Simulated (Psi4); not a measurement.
**MP3/cc-pVDZ run of C2H6S2 (dimethyl disulfide)**

What is the vertical singlet–triplet gap of C2H6S2 (dimethyl disulfide) at MP3/cc-pVDZ? 

Program for the calculation: Psi4 1.11.

**1. Starting point**

The species is C2H6S2 (10 atoms), typed as a singlet with charge 0. As SMILES, `CSSC`. The shape is that of a PBE0-D4/def2-TZVP optimisation.

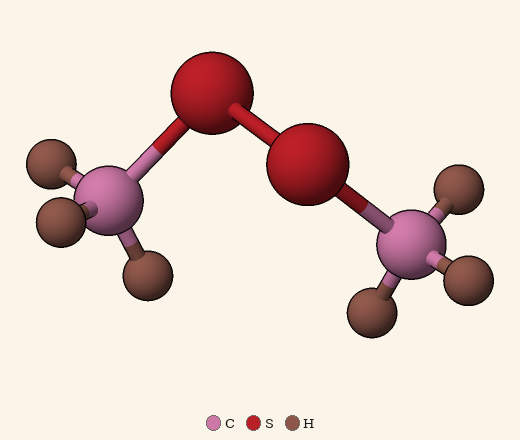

Viewed from a chosen angle; carbon pink, sulfur red, hydrogen brown.

**2. The energy at MP3/cc-pVDZ**

c2h6s2.json reads:

```json
{
 "schema_name": "qcschema_input",
 "schema_version": 1,
 "molecule": {
  "schema_name": "qcschema_molecule",
  "schema_version": 2,
  "symbols": ["C", "S", "S", "C", "H", "H", "H", "H", "H", "H"],
  "geometry": [-1.98666907, 2.83799069, -0.59942113, 1.39915322, 2.56379143, -0.29082885, 1.82887694, -0.22620022, 2.29960772, 1.72947735, -3.07004906, 0.41933023, -2.80699919, 1.12476499, -1.39537377, -2.84611652, 3.26261215, 1.22208588, -2.32190649, 4.40778619, -1.89785195, 2.07076189, -4.63474229, 1.72229639, -0.11602918, -3.3223275, -0.45958139, 3.20610934, -3.04038036, -1.01440498],
  "molecular_charge": 0,
  "molecular_multiplicity": 1,
  "fix_symmetry": "c1",
  "fix_com": true,
  "fix_orientation": true
 },
 "driver": "energy",
 "model": {
  "method": "mp3",
  "basis": "cc-pVDZ"
 },
 "keywords": {
  "puream": true,
  "e_convergence": 1e-09,
  "d_convergence": 1e-08,
  "scf_type": "pk",
  "num_frozen_docc": 12,
  "mp_type": "conv"
 }
}
```

Run with:

```
$ psi4 --qcschema c2h6s2.json -n 1 --memory 1600MB
```

stdout, shortened:

```text
[...]
  Running in c1 symmetry.
[...]
  Nuclear repulsion =  223.208565161918330
[...]
  Multiplicity = 1
[...]
  Nalpha       = 25
  Nbeta        = 25
[...]
    Number of basis functions: 94
[...]
   @RHF iter   1:  -874.21779864010080   -4.39840e-01   3.35062e-03 ADIIS/DIIS
[...]
   @RHF iter  10:  -874.29229493273601   -1.73941e-11   9.16833e-09 DIIS
[...]
    Orbital Energies [Eh]
    ---------------------
    Doubly Occupied:
       1A    -91.964709     2A    -91.964703     3A    -11.263543
       4A    -11.263541     5A     -8.968189     6A     -8.968006
       7A     -6.650226     8A     -6.649846     9A     -6.647947
      10A     -6.647866    11A     -6.645787    12A     -6.645783
      13A     -1.091262    14A     -1.011125    15A     -0.905493
      16A     -0.783248    17A     -0.610264    18A     -0.598292
      19A     -0.595804    20A     -0.578023    21A     -0.531654
      22A     -0.488885    23A     -0.436784    24A     -0.354569
      25A     -0.346322
[...]
  @RHF Final Energy:  -874.29229493273601
   => Energetics <=
    Nuclear Repulsion Energy =            223.2085651619183295
    One-Electron Energy =               -1649.7779735863164206
    Two-Electron Energy =                 552.2771134916620213
    Total Energy =                       -874.2922949327360129
[...]
 Multipole Moments:
 ------------------------------------------------------------------------------------
     Multipole            Electronic (a.u.)      Nuclear  (a.u.)        Total (a.u.)
 ------------------------------------------------------------------------------------
 L = 1.  Multiply by 2.5417464519 to convert [e a0] to [Debye]
 Dipole X            :        -47.9186158           47.2911521           -0.6274637
 Dipole Y            :        -34.2694494           33.8068223           -0.4626271
 Dipole Z            :        -29.6311623           29.2370867           -0.3940756
 Magnitude           :                                                    0.8735159
[...]
	SCS-MP2 Total Energy (a.u.)        :  -874.84526537341731
	SOS-MP2 Total Energy (a.u.)        :  -874.84350270455241
[...]
	SOS-PI-MP2 Total Energy (a.u.)     :  -874.88590330238446
[...]
	MP2 Total Energy (a.u.)            :  -874.84879071114653
[...]
	SCS-MP3 Total Energy (a.u.)        :  -874.85776433502190
[...]
	MP3 Total Energy (a.u.)            :  -874.89878655756502
[...]
```

The result, in JSON:

```text
{
 "driver": "energy",
 "model": {
  "method": "mp3",
  "basis": "cc-pVDZ"
 },
 "success": true,
 "return_result": -874.898786557565,
 "properties": {
  "calcinfo_nbasis": 94,
  "calcinfo_nmo": 94,
  "calcinfo_nalpha": 25,
  "calcinfo_nbeta": 25,
  "calcinfo_natom": 10,
  "nuclear_repulsion_energy": 223.20856516191833,
  "return_energy": -874.898786557565,
  "scf_one_electron_energy": -1649.7779735863164,
  "scf_two_electron_energy": 552.277113491662,
  "scf_dipole_moment": [-0.6274636644770055, -0.46262705239704616, -0.3940755940232208],
  "scf_total_energy": -874.292294932736,
  "scf_iterations": 10,
  "mp2_same_spin_correlation_energy": -0.13248980009023092,
  "mp2_opposite_spin_correlation_energy": -0.42400597832034154,
  "mp2_singles_energy": 0.0,
  "mp2_doubles_energy": -0.5564957784105724,
  "mp2_correlation_energy": -0.5564957784105218,
  "mp2_total_energy": -874.8487907111465
 }
}
```

Run time: 16 s. Hardware: 1 thread of Intel Xeon 6975P-C (Granite Rapids), shared host; peak memory 0.64 GiB.

**3. The triplet, same level**

input.inp reads:

```
memory 1600 MB

molecule {
  0 3
  C     -1.98666907     2.83799069    -0.59942113
  S      1.39915322     2.56379143    -0.29082885
  S      1.82887694    -0.22620022     2.29960772
  C      1.72947735    -3.07004906     0.41933023
  H     -2.80699919     1.12476499    -1.39537377
  H     -2.84611652     3.26261215     1.22208588
  H     -2.32190649     4.40778619    -1.89785195
  H      2.07076189    -4.63474229     1.72229639
  H     -0.11602918    -3.32232750    -0.45958139
  H      3.20610934    -3.04038036    -1.01440498
  units bohr
  symmetry c1
}

set globals {
  basis           cc-pVDZ
  reference       uhf
  puream          true
  e_convergence   1e-09
  d_convergence   1e-08
  scf_type        pk
  num_frozen_docc 12
  maxiter         100
  mp_type         conv
}

energy_value, wavefunction = energy("mp3", return_wfn=True)
```

Run with:

```
$ psi4 input.inp input.out -n 1
```

input.out, shortened:

```text
[...]
  Running in c1 symmetry.
[...]
  Nuclear repulsion =  223.208565161918358
[...]
  Multiplicity = 3
[...]
  Nalpha       = 26
  Nbeta        = 24
[...]
    Number of basis functions: 94
[...]
   @UHF iter   1:  -874.03298518393183   -2.55027e-01   3.29762e-03 DIIS/ADIIS
[...]
   @UHF iter  23:  -874.11905890087098   -1.17097e-11   8.13744e-09 DIIS
[...]
   @S^2 Observed:                2.032619289E+00
[...]
  @UHF Final Energy:  -874.11905890087098
   => Energetics <=
    Nuclear Repulsion Energy =            223.2085651619183579
    One-Electron Energy =               -1649.8069395967486344
    Two-Electron Energy =                 552.4793155339592658
    Total Energy =                       -874.1190589008709821
  UHF NO Occupations:
  HONO-2 :   24  A 1.9912343
  HONO-1 :   25  A 1.0000000
[...]
 Multipole Moments:
 ------------------------------------------------------------------------------------
     Multipole            Electronic (a.u.)      Nuclear  (a.u.)        Total (a.u.)
 ------------------------------------------------------------------------------------
 L = 1.  Multiply by 2.5417464519 to convert [e a0] to [Debye]
 Dipole X            :          3.7217769           -4.4607244           -0.7389474
 Dipole Y            :          2.7441022           -3.2889335           -0.5448313
 Dipole Z            :          2.3373242           -2.8013943           -0.4640701
 Magnitude           :                                                    1.0287106
[...]
	SCS-MP2 Total Energy (a.u.)        :  -874.66580055202576
	SOS-MP2 Total Energy (a.u.)        :  -874.66186063006546
[...]
	SOS-PI-MP2 Total Energy (a.u.)     :  -874.70361460923436
[...]
	MP2 Total Energy (a.u.)            :  -874.67368039594635
[...]
	SCS-MP3 Total Energy (a.u.)        :  -874.67803297938383
[...]
	MP3 Total Energy (a.u.)            :  -874.72261010537864
[...]
```

Wall time 23 s (1 thread of Intel Xeon 6975P-C (Granite Rapids), shared host); peak memory 0.72 GiB.

**4. What came out**

At MP3/cc-pVDZ, 12 core orbitals frozen:

```
                                                           quantity          value
                                              singlet: total energy  -874.89879 Eh
                       singlet: HOMO energy (Hartree–Fock orbitals)       -9.42 eV
                       singlet: LUMO energy (Hartree–Fock orbitals)        4.08 eV
                     singlet: HOMO–LUMO gap (Hartree–Fock orbitals)       13.50 eV
              singlet: correlation energy (12 core orbitals frozen)     -606.5 mEh
                                              triplet: total energy  -874.72261 Eh
triplet: HOMO energy (Hartree–Fock orbitals) (highest over α and β)       -4.79 eV
 triplet: LUMO energy (Hartree–Fock orbitals) (lowest over α and β)       -0.49 eV
              triplet: correlation energy (12 core orbitals frozen)     -603.6 mEh
                                                      triplet: ⟨S²⟩          2.033
                   vertical energy of the triplet above the singlet       4.794 eV
```

**Reading.** At this shape the triplet lies 4.79 eV (111 kcal/mol) above the singlet.
